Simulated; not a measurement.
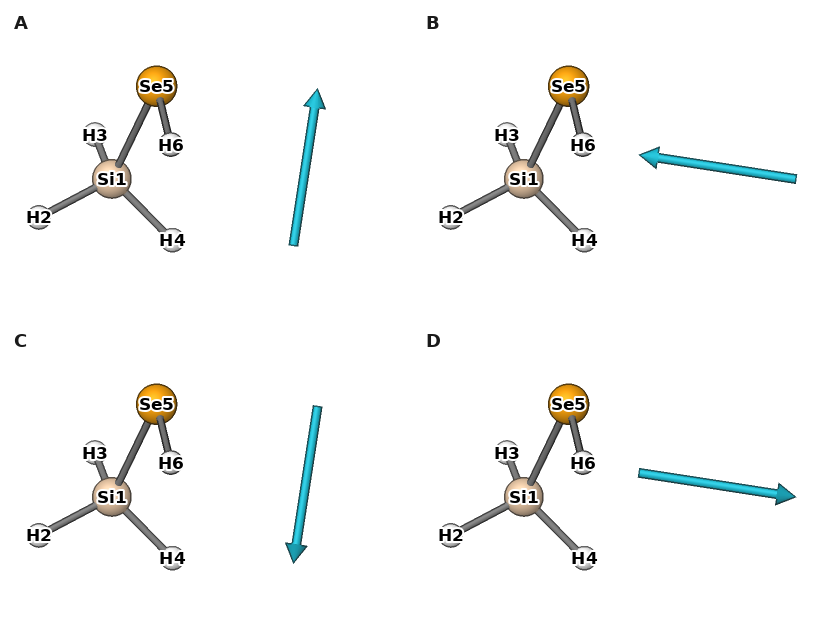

The same molecule four times, each with an arrow. The geometry was computed by an optimisation with PBE0-D4/def2-TZVP. Method: RKS PBE0-D4/def2-TZVP.

### Which arrow points along the dipole moment, from the negative to the positive end?

C. The dipole moment is 0.89 D; it points from the side of Se5 to the side of H2, H4 (the outermost atoms at the two ends).

Cost: the PBE0-D4/def2-TZVP vibrational analysis behind this (6 atoms in its input) took 24 s of wall time on 4 threads of Arm Neoverse V1. The host was shared, so the time is rough. The program was a development build.
